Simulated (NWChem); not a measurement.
**ZnF2 (SMILES [F][Zn][F]) at PBE0/6-31G(d) (density fitting with ahlrichs coulomb fitting, spherical functions)**

Aim: the electronic atomisation energy of ZnF2 at PBE0/6-31G* (density fitting with ahlrichs coulomb fitting, spherical functions), from 3 runs. 

The results are computed with NWChem 7.3.0.

3 further runs of the same task are left out: 3 set aside as unsound or not needed.

### Step 1. Starting point

ZnF2 has 3 atoms, charge 0, and is taken as a singlet. As SMILES, `[F][Zn][F]`. The coordinates come from a PBE0-D4/def2-TZVP relaxation.

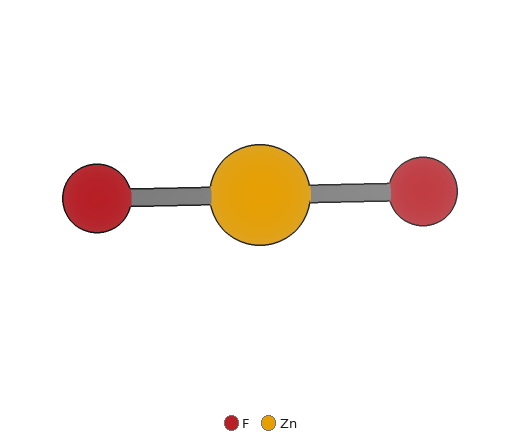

Viewed from a chosen angle; fluorine red, zinc amber.

### Step 2. The energy at PBE0/6-31G(d) (density fitting with ahlrichs coulomb fitting, spherical functions)

f2zn.nw reads:

```
echo
start f2zn
title "F2Zn PBE0"
memory 2200 mb
geometry units bohr noautosym nocenter noautoz
F   -2.65487623   1.36646096  -1.31789500
Zn  -0.00699199  -0.04119603  -0.00850377
F    2.64127020  -1.44771918   1.30145438
end
basis "ao basis" spherical bse
* library 6-31G*
end
basis "cd basis" spherical
* library "ahlrichs coulomb fitting"
end
dft
xc pbe0
grid fine
convergence energy 1e-08
maxiter 100
mulliken
print low
end
task dft energy
```

Command:

```sh
$ nwchem f2zn.nw > f2zn.out
```

Standard output:

```text
[...]
 d= 0,ls=0.0,diis     1  -1978.2413463412 -2.16D+03  2.53D-02  1.04D+00     1.9
[...]
 d= 0,ls=0.0,diis     8  -1978.3629777184  1.71D-09  1.33D-06  4.29D-08     8.5
         Total DFT energy =    -1978.362977718355
      One electron energy =    -3115.805542392428
           Coulomb energy =     1051.845170237387
    Exchange-Corr. energy =      -91.804948138943
 Nuclear repulsion energy =      177.402342575628
[...]
      Total Density - Mulliken Population Analysis
     ---------------------------------------------
    Atom       Charge   Shell Charges
 -----------   ------   -------------------------------------------------------
    1 F    9     9.51   2.00  0.92  3.27  1.05  2.26  0.01
    2 Zn  30    28.97   2.00  2.00  6.00  2.00  6.00  0.63  0.38  0.00  0.10  6.79  3.05  0.01
    3 F    9     9.51   2.00  0.92  3.27  1.05  2.26  0.01
[...]
```

It took 9 s on 1 thread of Intel Xeon Platinum 8375C at 2.90GHz (Ice Lake), shared host; peak memory 0.12 GiB.

### Step 3. The F atom

f.nw reads:

```
echo
start f
memory 2200 mb
charge 0
geometry units angstroms noautosym nocenter noautoz
  F        0.000000       0.000000       0.000000
end
basis spherical bse
  F library 6-31G*
end
basis "cd basis" spherical
  F library "ahlrichs coulomb fitting"
end
dft
  xc pbe0
  mult 2
  grid fine
  convergence energy 1e-08
  iterations 100
  mulliken
  noprint "final vectors analysis"
end
task dft
```

Run the same way, it converges to -99.62359 Eh (log not shown).

### Step 4. The Zn atom, same level

geom.nw reads:

```
START geom
memory total 2200 mb
charge 0
GEOMETRY units angstroms noautosym nocenter noautoz
  Zn     0.000000     0.000000     0.000000
END
BASIS "ao basis" spherical bse
  * library 6-31G*
END
BASIS "cd basis" spherical
  * library "ahlrichs coulomb fitting"
END
DFT
  xc pbe0
  grid fine
  convergence energy 1e-08
  maxiter 100
  mulliken
  noprint "final vectors analysis"
END
TASK dft energy
```

Run the same way, it converges to -1778.78654 Eh (log not shown).

### Step 5. Outcome

Level: PBE0/6-31G* (density fitting with ahlrichs coulomb fitting, spherical functions).

| quantity | value |
| --- | --- |
| molecule: total energy | -1978.36298 Eh |
| F atom: total energy | -99.62359 Eh |
| F atom: ⟨S²⟩ | 0.751 |
| Zn atom: total energy | -1778.78654 Eh |
| electronic atomisation energy | 8.960 eV |

**Reading.** Taking the molecule apart into free atoms costs 8.96 eV (207 kcal/mol), before zero-point energy and without spin-orbit coupling. Mulliken charges (molecule) run from -0.51 on F1 to +1.03 on Zn2.
